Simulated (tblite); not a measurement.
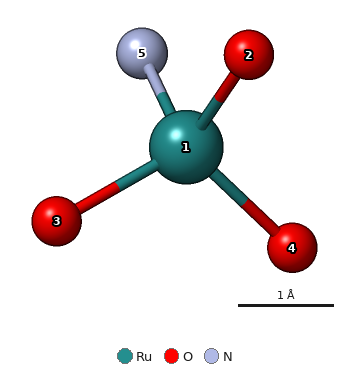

**Figure 1.** The structure (ball-and-stick view, seen at a tilt; atoms are numbered from 1 in the order of the input). Sticks mark near contacts.

**Frequency calculation, with input and output: RuNO3 (charge −1)**

- system: RuNO3, charge −1, SMILES [N]#[Ru-](=[O])(=[O])=[O]
- method: GFN2-xTB harmonic vibrations, gas phase (tblite 0.8.0)

**Output**
```
mode    cm-1     km/mol
  1     262.4     23.78
  2     262.8     23.74
  3     312.6     24.08
  4     334.5     22.74
  5     334.7     22.70
  6     697.9     47.46
  7     739.6    194.03
  8     740.2    193.94
  9    1031.7     42.20
ZPE 28.210  H(298)-E 44.536  G(298)-E -46.257 kJ/mol  S 304.52 J/(mol K)
```

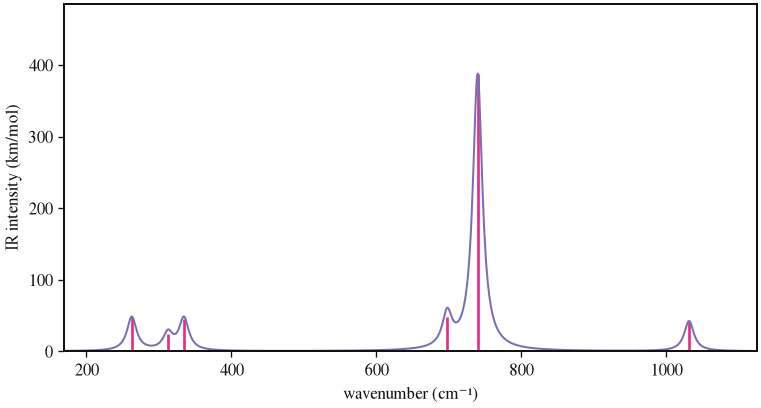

**Figure 2.** Harmonic infrared spectrum, unscaled: sticks (degenerate modes added up, dark ones marked on the axis) with a Lorentzian envelope of 16 cm⁻¹ full width, scaled to the tallest stick. 9 modes from 262 to 1032 cm⁻¹, none imaginary. The strongest line is at 740 cm⁻¹ (388 km/mol). All modes, in cm⁻¹ (km/mol): 262 (24), 263 (24), 313 (24), 334 (23), 335 (23), 698 (47), 740 (194), 740 (194), 1032 (42).

This output came from the following input.

**The input**
```
{"job": {"kind": "ir", "xc": "GFN2-xTB", "basis": "xTB"}, "charge": -1, "multiplicity": 1}
Ru     0.022456     0.033580     0.006513
O     -0.013762    -0.036199     1.665301
O      1.573398    -0.029531    -0.583899
O     -0.811279     1.346632    -0.576331
N     -0.753570    -1.308767    -0.545954
```

The first line tells a small driver script what to run in tblite; the rest is the geometry in Å.

Launched with:
```bash
OMP_NUM_THREADS=1 python <driver script> task.json out
```

**Summary**

| quantity | value |
| --- | --- |
| outcome | converged |
| total energy | −499.6791 eV |
| zero-point energy | 6.7420 kcal/mol |
| hardware | 1 CPU thread, shared host |
| peak memory | 0.18 GiB |

The GFN2-xTB harmonic vibrations run behind this (5 atoms in its input) took 0.08 s of wall time on one thread of Arm Neoverse V2. The machine was shared, so the time is rough.
